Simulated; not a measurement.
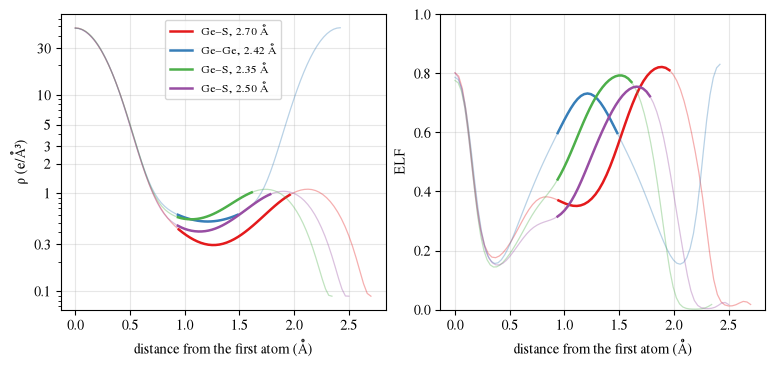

*Ge₈S (slab). Valence pseudo-density and ELF along straight lines between neighbouring atoms. Thin, pale parts lie inside the atomic spheres.*

A point of a scan over the structure, not its minimum; not relaxed (largest force 0.7 eV/Å); PAW files of the earlier set (soft_1); the program warned that a starting moment wasn't kept; spin-polarised, but the moments vanished.

These are results of DFT PBE+D3(BJ), scalar-relativistic, plane waves, PAW, not measurements.

In a PAW calculation such maps are meaningful between the atoms, not at the nuclei.

Question: What can be read from the curves?

Answer: Ge–S (2.70 Å): the density is about 0.3 e/Å³ at the midpoint; the ELF peaks at about 0.80 in the valence shell of S, 0.8 Å from its nucleus, and drops to about 0.35 between the two atoms.
Ge–Ge (2.42 Å): ρ is about 0.51 e/Å³ halfway; the ELF peaks at about 0.75 between the atoms.
Ge–S (2.35 Å): ρ is about 0.56 e/Å³ halfway; the ELF peaks at about 0.80 in the valence shell of S, 0.9 Å from its nucleus, and is about 0.65 at the midpoint.
Ge–S (2.50 Å): the density is about 0.42 e/Å³ at the midpoint; the ELF peaks at about 0.75 in the valence shell of S, 0.8 Å from its nucleus, and is about 0.50 at the midpoint.

Cost: a run of the PBE+D3(BJ) relaxation behind this (9 atoms in its input) took 2.8 min (wall time) on 4 threads of AMD EPYC 9R45 (Zen 5), with a peak memory of 2.9 GiB. Command: `dft run input.yaml --threads 4 --pin off --max-ram 12288MiB --backend cpu --events-out ev --progress --plain --runs-dir out`. The host was shared, and the program was a development build.
